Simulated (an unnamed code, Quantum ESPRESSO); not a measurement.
# KTaO3, cubic perovskite type, strained in the (001) plane: the gap on the mesh at a withheld member of a series

**Set-up.** Quantum ESPRESSO 7.5, PBE, JTH PAW. The cubic cell is relaxed first; each member is held at its strain in the plane while the axis along [001] relaxes. pwcond (ikind = 0) gives the complex bands along [001] at three points across. Fixed occupations. The series steps biaxial strain in the plane.

```
biaxial strain in the plane  gap on the mesh (eV)
                       -4 %                 2.203
                       -3 %                 2.189
                       -2 %                 2.172
                       -1 %                 2.152
                        0 %                 2.129
                        1 %                 2.067
                        2 %                 2.005
                        3 %                 1.942
```

**Question.** What is the gap on the mesh at 4 %?

**Worked estimate.** The rows at 2 % and 3 % give a slope of (1.942 − (2.005))/(3 − (2)) = −0.063, so a straight line gives 1.879 eV. A parabola through these and the row at 1 % gives 1.878 eV.

What the calculation gave: 1.880 eV. The line misses by −0.001 and the parabola by −0.002 eV. Both misses are under 5 % of the step from the nearer row.

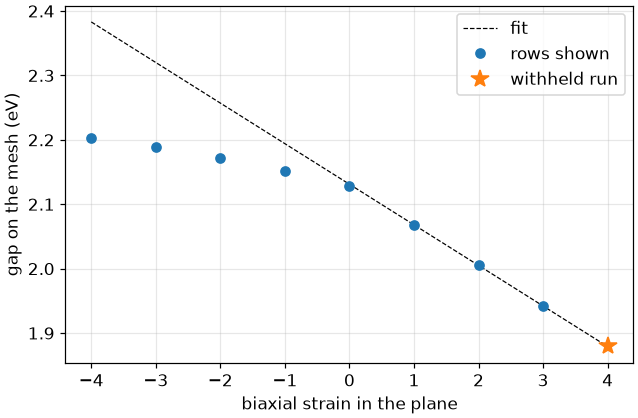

The rows shown, the fit and the withheld run.

Caveats: Atoms keep their symmetric sites, so polar or tilted distortions are left out; semilocal gaps and decay constants are too small; no spin-orbit coupling; three points across.

Wall times in the study that this comes from, which may hold more runs than are used here (PBE, KTaO3, 5 atoms), all on 4 MPI ranks of Intel Xeon Platinum 8559C (Emerald Rapids), shared host:

| program | run | k-mesh | cutoff | runs | wall time |
| --- | --- | --- | --- | --- | --- |
| Quantum ESPRESSO's pw.x | cell relaxation | 6×6×6 | 56 Ry | 9 | 34 to 98 s each |
| Quantum ESPRESSO's pw.x | SCF | 6×6×6 | 45 Ry | 9 | 10 to 19 s each |
| Quantum ESPRESSO's pwcond.x | complex bands | – | – | 9 | 2 to 2.3 min each |

Each time is that of one step. Some steps read the files of earlier runs, which need not all be listed here.

[Logs are printed without paths, hosts, clocks, repeated set-up lines and the standing remarks that a program may print on its own settings, such as how far it seeks lower states.]
